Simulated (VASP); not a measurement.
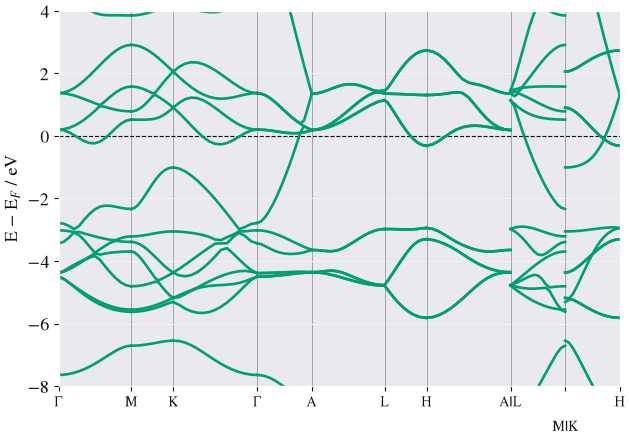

Band structure. Energies are counted from the Fermi level.

Question: What lattice type does the k path imply?

Answer: A hexagonal (primitive) lattice: the path Γ–M–K–Γ–A–L–H–A|L–M|K–H runs through the special points of its Brillouin zone.

System: NiAs-type GeBr, space group P6_3/mmc, 4 atoms in the cell.

```
Ge Br
1.0
     4.82680    0.00000    0.00000
    -2.41340    4.18013    0.00000
     0.00000    0.00000    5.56466
Ge Br
2 2
Direct
  0.00000 0.00000 0.00000
  0.00000 0.00000 0.50000
  0.33333 0.66667 0.75000
  0.66667 0.33333 0.25000
```

Level of theory: PBE, VASP PAW PBE potentials, release 64 (Ge_d, Br), no spin polarisation, no spin-orbit coupling, 5×5×4 k mesh, 520 eV cutoff, Fermi-Dirac smearing of 0.05 eV; code VASP 6.6.1.

Question: Metal, semiconductor or insulator?

Answer: A metal: bands cross the Fermi level along this path.

Question: Which levels at A lie nearest to the Fermi level?

Answer: At A the nearest levels lie 3.64 eV below and 0.19 eV above the Fermi level.

The k mesh is thin for a metal, so its Fermi level is uncertain by some hundredths of an eV. The cell was built by a generator and needn't be a form met in nature. Bands are joined in order of energy, so crossings between the computed points show as kinks or gaps.

Time and hardware: the PBE band structure behind this (4 atoms in its input) took 5.1 min (wall time) on one MPI rank of Intel Xeon Platinum 8175M (Skylake/Cascade Lake). Command: `mpirun -np 1 vasp_std > vasp.out`. The host was shared, so the time is rough.
